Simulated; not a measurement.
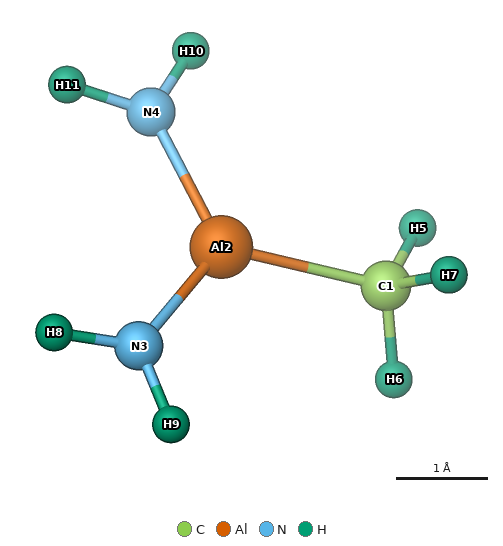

**Figure 1.** The structure as given in the input (ball-and-stick view, seen at a tilt; atoms are numbered from 1 in the order of the input). Sticks mark near contacts.

**CH7AlN2: one change and its effect**

System: CH7AlN2.
Method of run 1: RKS wB97M-V/def2-SVP.

The geometry comes from this level: PBE0-D4/def2-TZVP. Text and figures count atoms from 1; the logs count them from 0 in places.

**Input file, run 1**
```yaml
crystal:
  periodic: [false, false, false]
  atoms:
    - {symbol: C, position_ang: [-1.231924, 1.187463, -0.192136]}
    - {symbol: Al, position_ang: [0.166870, -0.152362, 0.024345]}
    - {symbol: N, position_ang: [0.532881, -0.828098, 1.622655]}
    - {symbol: N, position_ang: [1.097314, -0.731944, -1.369626]}
    - {symbol: H, position_ang: [-1.193079, 1.665986, -1.174308]}
    - {symbol: H, position_ang: [-1.154685, 1.975982, 0.562144]}
    - {symbol: H, position_ang: [-2.226515, 0.743068, -0.086356]}
    - {symbol: H, position_ang: [1.225471, -1.529602, 1.825054]}
    - {symbol: H, position_ang: [0.061534, -0.557260, 2.469678]}
    - {symbol: H, position_ang: [0.960754, -0.405341, -2.311737]}
    - {symbol: H, position_ang: [1.826778, -1.424993, -1.349114]}
basis:
  gaussian: {orbitals: def2-SVP}
hamiltonian: {xc: {name: wB97M-V}}
output: {orbitals: {seedname: orbitals}}
```

Hardware: 2 CPU threads, shared host.

**Output (run 1)**
```
Functional definition: wB97M-V
  parameter omega = 0.3/bohr
  parameter cx = 0.15
  parameter cx01 = 1.007
  parameter cx10 = 0.259
  parameter css00 = 0.443
  parameter css04 = -1.437
  parameter css10 = -4.535
  parameter css20 = -3.390
  parameter css43 = 4.278
  parameter cos00 = 1.000
  parameter cos10 = 1.358
  parameter cos20 = 2.924
  parameter cos21 = -8.812
  parameter cos60 = -1.390
  parameter cos61 = 9.142
  parameter b = 6.0
  parameter c = 0.01
  gx(w, u) = 1 - cx + cx01*u + cx10*w
  gss(w, u) = css00 + css04*u^4 + css10*w + css20*w^2 + css43*w^4*u^3
  gos(w, u) = cos00 + cos10*w + (cos20 + cos21*u)*w^2 + (cos60 + cos61*u)*w^6
  exchange = spin_sum(e_x_unif_sr(omega)*gx(b97_w, b97_u_x)) + cx*exact_x_sr(omega) + exact_x_lr(omega)
  correlation = spin_sum(e_c_pw_mod_same_spin*gss(b97_w, b97_u_same))
      + integral(e_c_pw_mod_opposite_spin*gos(b97_w_opposite, b97_u_opposite)) + vv10(b, c)
1115 factors; their error is unknown
296 factors; integrals over basis functions are off by at most 8.8e-6 eV
mean field evaluation 1: about -10713.1048 eV, gradient 6.7e1 eV
mean field evaluation 2: about -10714.9902 eV, gradient 6.1e1 eV
mean field evaluation 4: about -10722.5855 eV, gradient 1.7e0 eV
mean field evaluation 8: about -10722.5918 eV, gradient 4.3e-2 eV
mean field evaluation 16: about -10722.6258 eV, gradient 1.8e-5 eV
mean field -10722.62575672 eV, -394.0492285026 hartree, gradient 1.8e-5 eV, S^2 0.000000; 0 other end points of the search recorded, 0 dependent functions left out
reference -10722.62580269 eV, -394.0492301920 hartree; 20, 20 occupied and 75, 75 virtual orbitals, 1115 factors
Total energy: -10722.62580269 eV, -394.0492301920 hartree
```

For run 2 the input was changed thus:
```diff
-  gaussian: {orbitals: def2-SVP}
+  gaussian: {orbitals: "def2-QZVPP.json"}
```

Predict how the results change.

The total energy of run 2 is 186.4 kcal/mol lower, which measures the change of settings and not a stability. The HOMO goes from −8.81 to −9.22 eV. The LUMO goes from 2.29 to 1.23 eV. The basis functions go from 95 to 451.

**Output (run 2)**
```
Functional definition: wB97M-V
  parameter omega = 0.3/bohr
  parameter cx = 0.15
  parameter cx01 = 1.007
  parameter cx10 = 0.259
  parameter css00 = 0.443
  parameter css04 = -1.437
  parameter css10 = -4.535
  parameter css20 = -3.390
  parameter css43 = 4.278
  parameter cos00 = 1.000
  parameter cos10 = 1.358
  parameter cos20 = 2.924
  parameter cos21 = -8.812
  parameter cos60 = -1.390
  parameter cos61 = 9.142
  parameter b = 6.0
  parameter c = 0.01
  gx(w, u) = 1 - cx + cx01*u + cx10*w
  gss(w, u) = css00 + css04*u^4 + css10*w + css20*w^2 + css43*w^4*u^3
  gos(w, u) = cos00 + cos10*w + (cos20 + cos21*u)*w^2 + (cos60 + cos61*u)*w^6
  exchange = spin_sum(e_x_unif_sr(omega)*gx(b97_w, b97_u_x)) + cx*exact_x_sr(omega) + exact_x_lr(omega)
  correlation = spin_sum(e_c_pw_mod_same_spin*gss(b97_w, b97_u_same))
      + integral(e_c_pw_mod_opposite_spin*gos(b97_w_opposite, b97_u_opposite)) + vv10(b, c)
1329 factors; their error is unknown
389 factors; integrals over basis functions are off by at most 7.8e-6 eV
mean field evaluation 1: about -10717.9382 eV, gradient 8.2e1 eV
mean field evaluation 2: about -10719.0534 eV, gradient 7.7e1 eV
mean field evaluation 4: about -10730.6951 eV, gradient 2.5e0 eV
mean field evaluation 8: about -10730.7086 eV, gradient 7.2e-2 eV
mean field evaluation 16: about -10730.7086 eV, gradient 5.1e-5 eV
mean field -10730.70862718 eV, -394.3462685134 hartree, gradient 5.1e-5 eV, S^2 0.000000; 0 other end points of the search recorded, 0 dependent functions left out
reference -10730.70869501 eV, -394.3462710060 hartree; 20, 20 occupied and 431, 431 virtual orbitals, 1329 factors
Total energy: -10730.70869501 eV, -394.3462710060 hartree
```

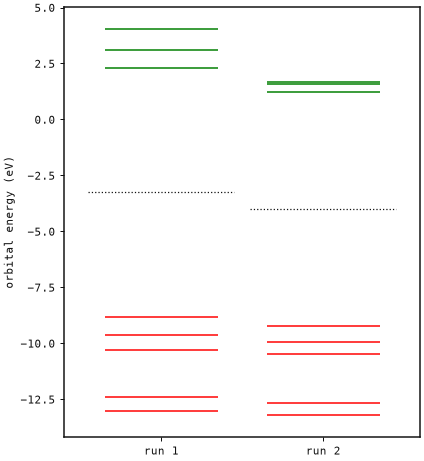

**Figure 2.** The five highest filled and three lowest empty orbital energies of the two runs; the dotted lines part filled from empty levels. The HOMO–LUMO gap is 11.09 eV in run 1 and 10.44 eV in run 2.

**The two runs side by side**

```tsv
quantity	run 1	run 2
outcome	converged	converged
total energy (hartree)	−394.049230	−394.346271
HOMO (eV)	−8.81	−9.22
LUMO (eV)	2.29	1.23
basis functions	95	451
wall time (shared host)	2.7 s	13 s
```
